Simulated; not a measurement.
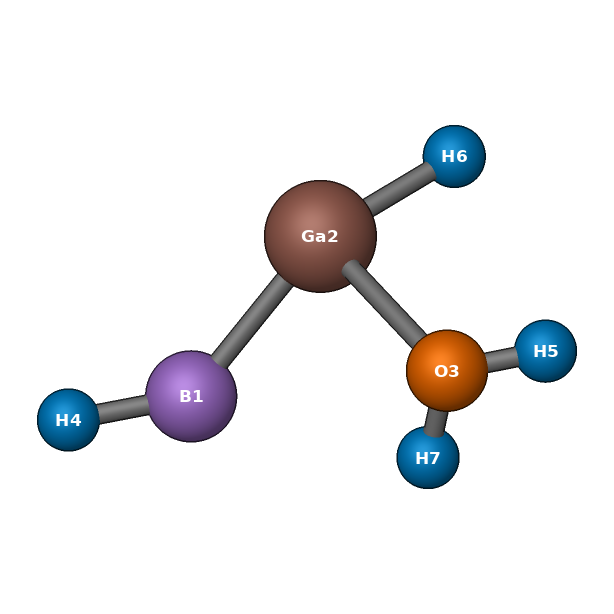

The questions are on Mulliken charges. The geometry was computed by an optimisation with PBE0-D4/def2-TZVP. No frequency run is at hand to confirm it as a minimum. Method: RKS PBE0-D4/def2-TZVP.

Which atom carries the highest charge (most positive or least negative)?

H5, H7 (0.36 e).

And the lowest?

O3 (−0.55 e).

List the Mulliken charges.

| atom | value (e) |
| --- | --- |
| B1 | −0.17 |
| Ga2 | 0.02 |
| O3 | −0.55 |
| H4 | 0.06 |
| H5 | 0.36 |
| H6 | −0.08 |
| H7 | 0.36 |

Mulliken values depend strongly on the basis set and can even reverse the polarity of a bond.

The PBE0-D4/def2-TZVP run behind this (7 atoms in its input) took 29 s of wall time on 2 threads of Arm Neoverse V1. The host was shared with other jobs. The program was a development build.
